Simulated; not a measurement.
Redistribution: C2H8OSi + CH8O3Si2 → C2H8O2Si + CH8O2Si2

Gas-phase species: C2H8OSi `CO[SiH2]C`, singlet; CH8O3Si2 `C[SiH](O)[SiH](O)O`, singlet; C2H8O2Si `CO[SiH](C)O`, singlet; CH8O2Si2 `C[SiH](O)[SiH2]O`, singlet. The partners trade H for OH; both sit on Si, so the bond types are kept.

Shapes, held fixed at every level: PBE0-D4/def2-TZVP. Flexible molecules stand in one conformer, not always the lowest. Programs: an electronic-structure code. Electronic energies: no zero-point or thermal term.

```tsv
level	kind	ΔE (kJ/mol)	less CCSD(T)/CBS estimate
HF/def2-TZVPP	Hartree–Fock	-7.4	-1.5
PBE-D4/def2-TZVPP	GGA	-5.0	+0.9
r2SCAN-D4/def2-TZVPP	meta-GGA	-7.7	-1.8
wB97X-V/def2-TZVPP	range-separated hybrid	-5.4	+0.5
B2PLYP/def2-TZVPP	double hybrid	-5.4	+0.5
MP2/def2-TZVPP	perturbation theory	-5.1	+0.8
CCSD/def2-TZVPP	coupled cluster or CI	-6.4	-0.5
CCSD(T)/CBS estimate	coupled cluster or CI	-5.9	0.0
```

The highest level, CCSD(T)/CBS estimate, gives ΔE = -5.9 kJ/mol; the levels span -7.7 to -5.0. The column of differences is taken from that level and isn't an error. No measured value is set beside it here. The CBS estimate extrapolates MP2 from def2-TZVPP and def2-QZVPP and adds CCSD(T) − MP2 in the triple-zeta set, cores frozen.

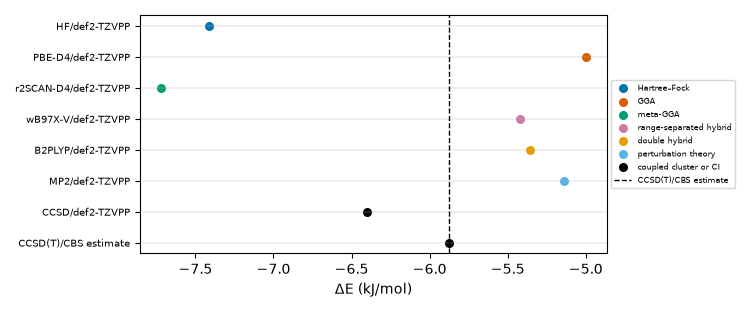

The values of the table, level by level.

Cost: 25 timed runs behind this (inputs of 12 to 14 atoms) took 2 s to 4.4 min of wall time each (median 6.5 s), on 2 to 4 threads of AMD EPYC 7R13 or Arm Neoverse V2, plus one NVIDIA H100 GPU for 12 of the runs. The hosts and some GPUs were shared with other jobs. The program was a development build.
